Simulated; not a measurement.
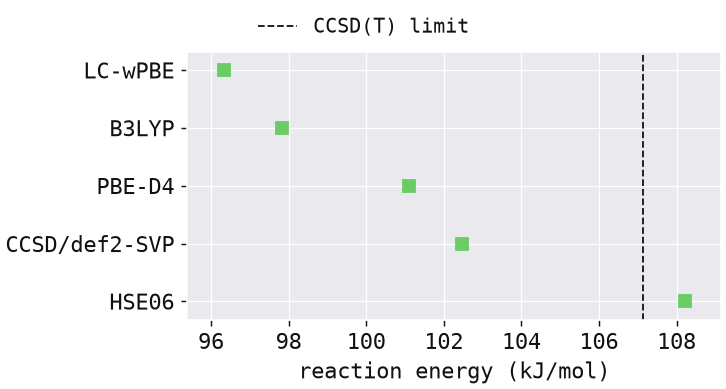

Electronic reaction energy of InAsH₄ ([AsH2][InH2]) + CH₄O (CO) → CH₅AsO (CO[AsH2]) + InH₃ ([InH3]) (SMILES in brackets) at several levels (functionals in def2-TZVPP unless a basis is named), isolated molecules at PBE0-D4 triple-zeta geometries, minima by their frequencies, no zero-point or thermal terms. The line is frozen-core CCSD(T) at the basis limit (MP2 extrapolated from triple and quadruple zeta, plus CCSD(T) less MP2 in a smaller set). No dispersion term is added to LC-wPBE, B3LYP and HSE06. The distance of CCSD/def2-SVP to the limit includes basis error. Core potentials past Kr. The limit lies 9.9 kJ/mol from CCSD(T)/def2-TZVPP, so the line itself is uncertain by a part of that.

What range do the values span, the line included?

Answer. From 96.3 kJ/mol (LC-wPBE) to 108.2 kJ/mol (HSE06).

Give the values.

Answer.
```
        level  kJ/mol  less CCSD(T) limit
      LC-wPBE    96.3               −10.8
        B3LYP    97.8                −9.3
       PBE-D4   101.1                −6.0
CCSD/def2-SVP   102.5                −4.7
        HSE06   108.2                 1.1
CCSD(T) limit   107.1                 0.0
```

Note: no scalar relativity up to krypton; outer-core shells are correlated without core-valence functions, which makes the correlated values less sure; spin-orbit coupling is left out, and with In it can shift these values.
